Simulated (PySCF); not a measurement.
**C₅H₈P₂Si (SMILES Cc1pccpc1[SiH3]): density, localisation and related maps**

The calculation's input:

```
{"job": {"kind": "uv", "xc": "B3LYP", "basis": "def2-SVPD", "nstates": 8, "ntriplets": 3}, "charge": 0, "multiplicity": 1}
C     -1.128629     1.608641     0.613521
C      0.027292     0.734126     0.205003
P      1.564870     1.581941     0.239942
C      2.714597     0.377763    -0.244763
C      2.485867    -0.931658    -0.576540
P      0.971625    -1.778008    -0.620432
C     -0.212981    -0.580741    -0.136108
Si    -1.978955    -1.288651    -0.127946
H     -1.588928     1.230901     1.526146
H     -0.787922     2.627902     0.795993
H     -1.893945     1.631639    -0.161114
H      3.740241     0.735172    -0.280055
H      3.343875    -1.538526    -0.852523
H     -2.800984    -0.558443    -1.099650
H     -1.890838    -2.700104    -0.497597
H     -2.572784    -1.143009     1.204711
```

Command:

```sh
OMP_NUM_THREADS=1 python probes_run.py task.json out
```

Geometry: GFN2-xTB.

Computed with B3LYP/def2-SVPD, SCF density, gas phase in PySCF 2.14.0.

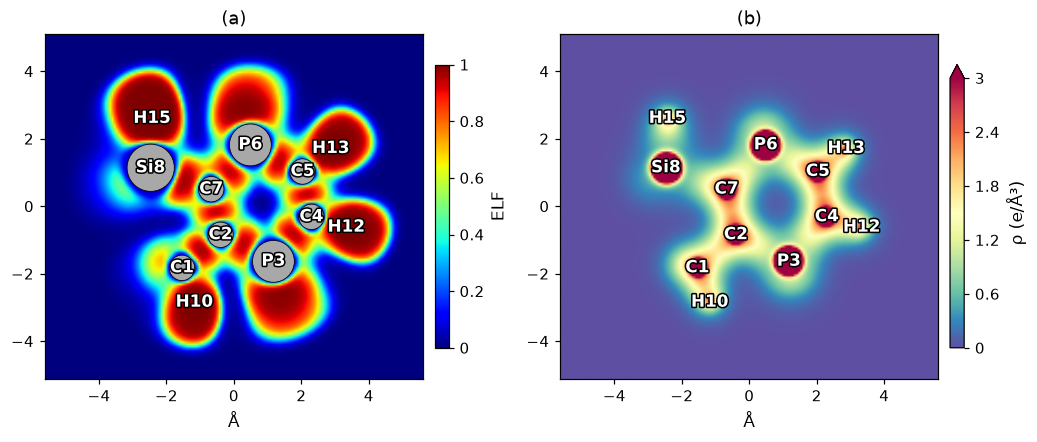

Figure 1. (a) electron localisation function; (b) total electron density on the plane of atoms P3, C4 and H12. Grey discs cover the atomic cores in the ELF map.

> Interpret the plot.

The plane passes through C, P, Si and H nuclei. C–C (1.37 Å): ρ at the midpoint is about 2.1 e/Å³; the ELF peaks at about 0.95 between the atoms: a covalent bond. C–P (1.73 Å): the density is about 1.3 e/Å³ at the midpoint; the ELF peaks at about 0.95 between the atoms; localised, covalent bonding. C–Si (1.90 Å): the density is about 0.92 e/Å³ at the midpoint; the ELF peaks at about 0.95 between the atoms: localised, covalent bonding. C–H (1.09 Å): ρ at the midpoint is about 2 e/Å³; the ELF climbs to about 1 towards the hydrogen, as it does in any bond to H: an ordinary covalent bond to hydrogen. C–C (1.51 Å): the density is about 1.7 e/Å³ at the midpoint; the ELF peaks at about 0.95 between the atoms; a covalent bond. The ELF also peaks beside P3 and P6, away from the bonds: lone-pair regions.

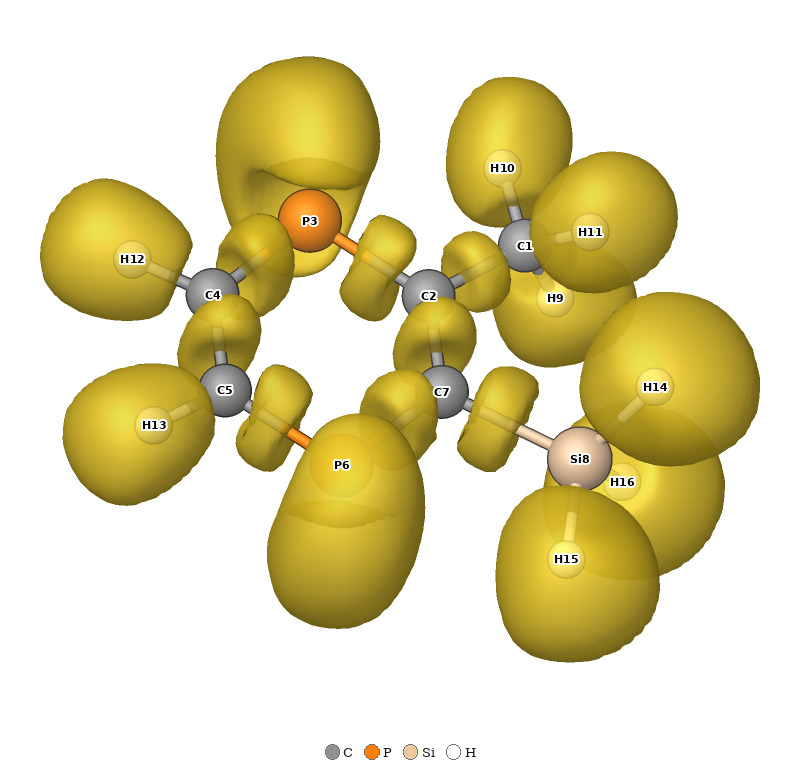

Figure 2. Isosurface of the ELF at 0.75 (yellow), seen at a tilt. Only the valence region is drawn (cores and ρ < 0.01 e/Å³ removed).

> Identify the bonds, lone pairs and shells in this picture.

The ELF exceeds this value in three regions between bonded C–C atoms (shared pairs), four regions between bonded C–P atoms (shared pairs), one region between bonded C–Si atoms (shared pairs), eight regions around hydrogen nuclei and two lobes on P, pointing away from the bonds (lone pairs).

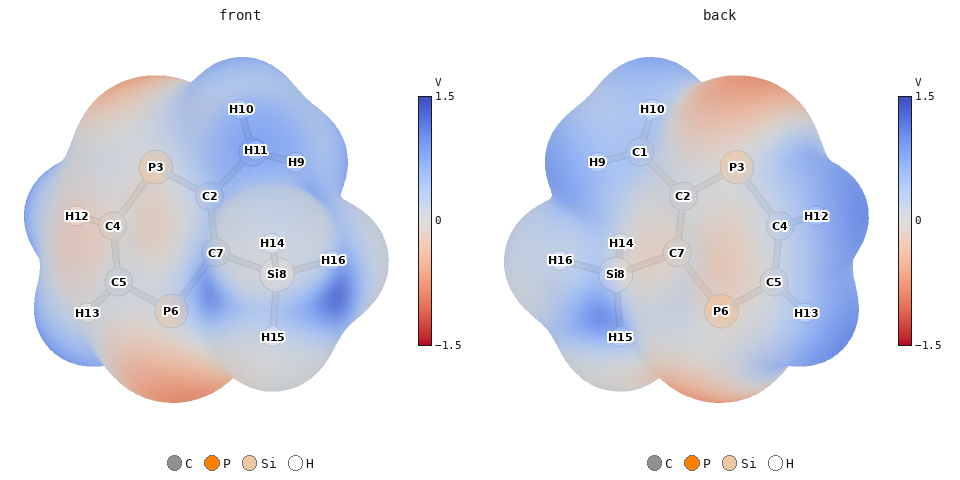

Figure 3. The electrostatic potential painted on the density surface at 0.002 e/bohr³, seen from the front and from behind; the colour scale runs from red (negative) to blue (positive).

> Which sites attract a positive test charge, and which a negative one?

A positive charge is drawn to the negative regions and a negative charge to the positive ones. The most negative region (about −0.8 V, or −18 kcal/mol for a unit charge) lies over P6, the most positive (about +1.1 V, or +25 kcal/mol for a unit charge) over Si8.

> How polar is the molecule by this calculation?

Its dipole moment is 0.46 D.

The TDDFT B3LYP/def2-SVPD run behind this (16 atoms in its input) took 2.5 min on one thread (processor not recorded).
